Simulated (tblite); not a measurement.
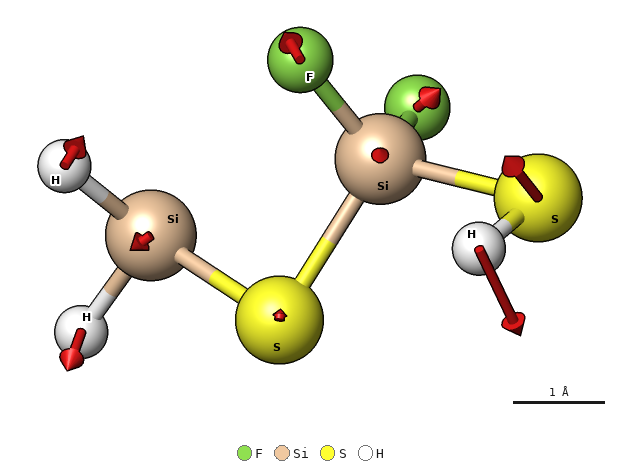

This is a relaxation of Si2H3S2F2 (multiplicity 2). The starting structure is drawn; red arrows show the displacements, magnified 2 times. The two geometries are superimposed by the best rigid fit.

The picture is a ball-and-stick view, seen at a tilt.

All numbers below come from tblite, GFN2-xTB geometry optimisation, gas phase. 

> Atoms of which element are displaced furthest, and by how much?

Hydrogen: up to 0.68 Å, against 0.47 Å for sulfur.

> Describe the change and its energy.

An H atom moves most after the best rigid fit: 0.68 Å. Largest moves by element: H 0.68 Å, S 0.47 Å, F 0.30 Å, Si 0.16 Å. Among the contacts that change: S–Si 2.126 → 2.175 Å, H–Si 1.490 → 1.451 Å, F–Si 1.615 → 1.598 Å, S–Si 2.123 → 2.117 Å. Among the angles between lasting bonds that change: F–Si–F 109.0° → 98.4°, H–Si–H 107.7° → 117.2°, Si–S–Si 92.9° → 99.7°. Among other motions, groups turn about S–Si by about 55°. The energy falls by 4.40 kcal/mol in 78 geometry steps. Cost: 0.56 s on 1 thread of Arm Neoverse V1, on a shared host.
